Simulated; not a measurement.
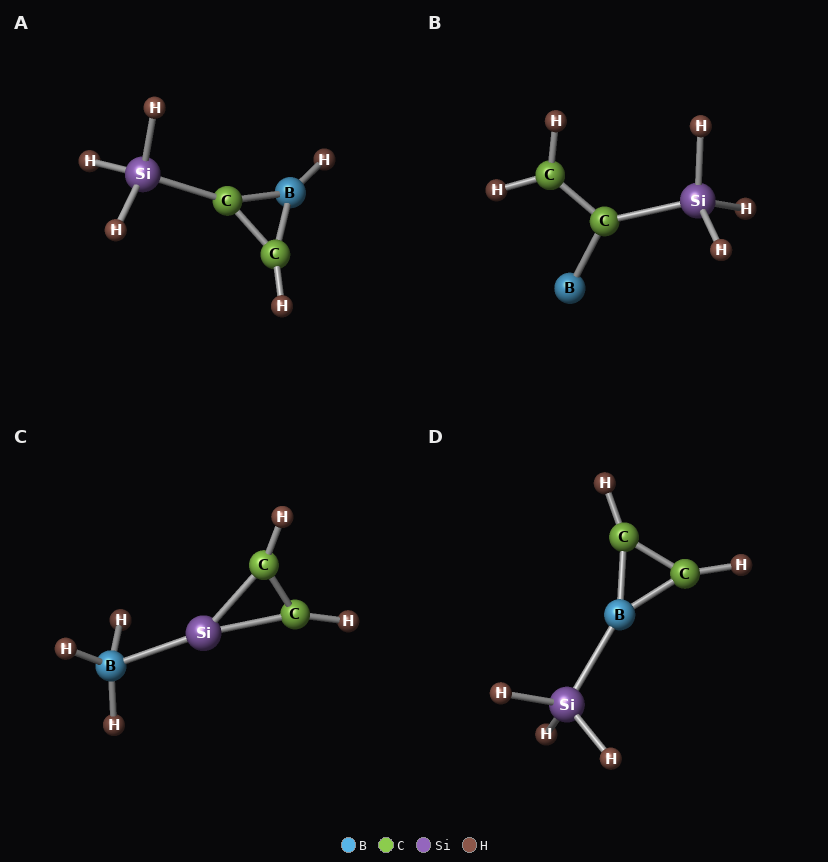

4 stationary structures of one formula. Geometries: PBE0-D4/def2-TZVP. Electronic energies: PBE0-D4/def2-TZVPP, without zero-point energy. No frequency run is at hand to confirm each as a minimum. Each is one conformer, not always the lowest.

Which is lowest in energy, and by how much?

A is lowest; D lies 2.5 kcal/mol above it, C lies 22.0 kcal/mol above it, B lies 56.9 kcal/mol above it.

Run times: 4 timed runs behind this (PBE0-D4/def2-TZVPP) took 3.1 to 5.5 s of wall time each, on 2 threads of Arm Neoverse V1 or Intel Xeon Platinum 8259CL. Shared hosts; development build.
